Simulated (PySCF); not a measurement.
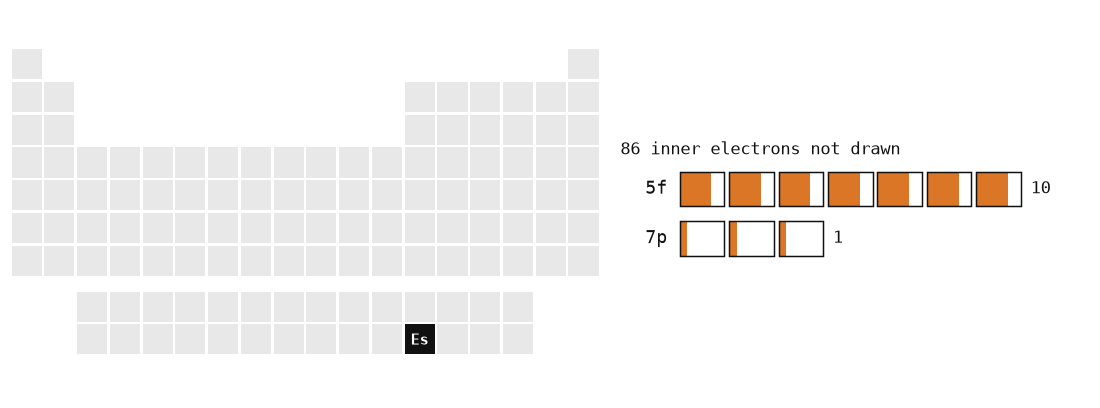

Left, the place of einsteinium in the periodic table; right, the outer shells of the nominal configuration: a box for each of the 2l + 1 orbitals, shaded by the share of the shell that is filled, with the electron count at the right.

Run report: Es²⁺, atomic calculation

Es²⁺, configuration 1s2 2s2 2p6 3s2 3p6 3d10 4s2 4p6 4d10 4f14 5s2 5p6 5d10 5f10 6s2 6p6 7p1, multiplicity 6. Computed at this level: unrestricted HSE06, cc-pVDZ-X2C, spin-free X2C-1e, Gaussian nucleus (PySCF).

## Results in brief

```tsv
quantity	value
outcome	converged
total energy	−33826.9421 hartree
⟨S²⟩	8.752
⟨L²⟩	35.98
SCF iterations	9
hardware	1 CPU thread, shared host
CPU time	38 s (integrals apart)
```

## Notes

The driver held the occupations shell by shell, and empty s and d levels lie below the filled 7p. Radii and densities are those of the two-component orbitals, without the picture-change correction, so the innermost s shells come out slightly too small (about 1 % for 1s near Z = 40, more for heavier atoms). This is not the ground configuration of the species. ⟨L²⟩ departs from that of the intended term, so the determinant mixes terms.

## Input file
```python
from pyscf import gto, scf, dft, mp, cc
import basis_set_exchange as bse
mol = gto.M(atom="Es 0 0 0", charge=2, spin=5, symmetry="D2h",
            basis=gto.basis.parse(bse.get_basis("cc-pVDZ-X2C", elements=["Es"], fmt="nwchem")),
            nucmod="G")
mf = dft.UKS(mol, xc="HSE06").sfx2c1e()
mf.irrep_nelec = {'Ag': (12, 12), 'B1g': (3, 3), 'B2g': (3, 3), 'B3g': (3, 3), 'Au': (2, 1), 'B1u': (9, 7), 'B2u': (10, 9), 'B3u': (9, 8)}
mf.kernel()
```

The script is an equivalent of what the driver set up; the driver started from orbitals of its own, so the log can be shorter than this script's would be, and it computed the properties (radii, ⟨L²⟩, response) afterwards. It held the occupations shell by shell, which the script's counts by irreducible representation don't always enforce.

## The program's output (extracts)
```
damping factor = 0
level_shift factor = 0
DIIS = <class 'pyscf.scf.diis.CDIIS'>
diis_start_cycle = 1
diis_space = 10
diis_damp = 0
SCF conv_tol = 1e-09
SCF conv_tol_grad = None
number electrons alpha = 51  beta = 46
XC functionals = HSE06
    J. Heyd, G. E. Scuseria, and M. Ernzerhof.,  J. Chem. Phys. 118, 8207 (2003)
    J. Heyd, G. E. Scuseria, and M. Ernzerhof.,  J. Chem. Phys. 124, 219906 (2006)
    A. V. Krukau, O. A. Vydrov, A. F. Izmaylov, and G. E. Scuseria.,  J. Chem. Phys. 125, 224106 (2006)
cycle= 1 E= -33826.9413150343  delta_E= -0.0126  |g|= 0.0755  |ddm|= 0.898
cycle= 2 E= -33826.9409423734  delta_E= 0.000373  |g|= 0.0894  |ddm|= 0.152
cycle= 3 E= -33826.9420271376  delta_E= -0.00108  |g|= 0.00545  |ddm|= 0.0848
cycle= 4 E= -33826.9420424679  delta_E= -1.53e-05  |g|= 0.00127  |ddm|= 0.0124
cycle= 5 E= -33826.9420525532  delta_E= -1.01e-05  |g|= 0.000877  |ddm|= 0.00932
cycle= 6 E= -33826.9420627706  delta_E= -1.02e-05  |g|= 0.000143  |ddm|= 0.0189
cycle= 7 E= -33826.9420629551  delta_E= -1.84e-07  |g|= 1.33e-05  |ddm|= 0.00268
cycle= 8 E= -33826.9420629562  delta_E= -1.12e-09  |g|= 1.18e-06  |ddm|= 0.000227
cycle= 9 E= -33826.9420629562  delta_E=    0  |g|= 9.1e-08  |ddm|= 5.45e-06
converged SCF energy = -33826.9420629562  <S^2> = 8.7517041  2S+1 = 6.000568
```

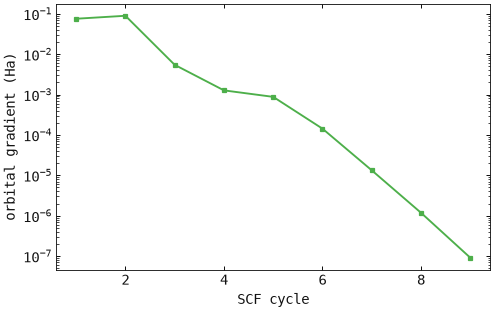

Convergence: orbital gradient against the SCF cycle. The residual falls almost steadily, with no more than small rises or pauses. It goes from 0.075 to 9.1×10⁻⁸ in 9 steps.

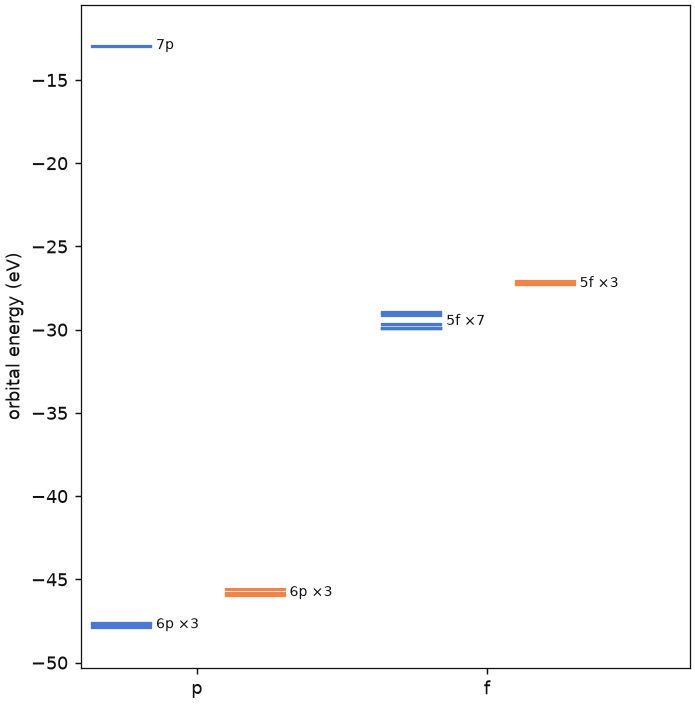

Orbital energies of the mean field, from the top down to −47.9 eV, by angular momentum, α spin at the left of each column and β at the right; ×n counts the orbitals under one label. Empty levels that the record names by l alone aren't drawn. The highest filled orbital is 7p α at −12.9 eV, the lowest empty one f β at −21.8 eV.

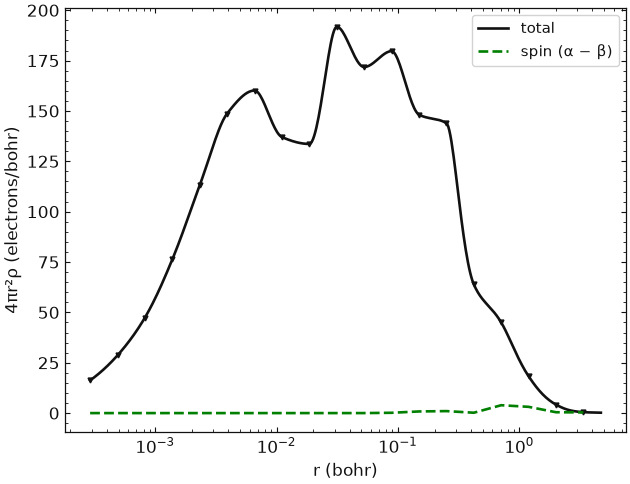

Spherically averaged radial density 4πr²ρ of the mean field and its spin part; markers are the stored points, which are sparse, and the line is a monotone interpolation between them. The largest stored value is 192 electrons/bohr at r = 0.031 bohr. Root-mean-square radii of the shells: 5p 0.691, 5d 0.808, 5f 1.20, 6s 1.35, 6p 1.67, 7p 4.26 bohr.
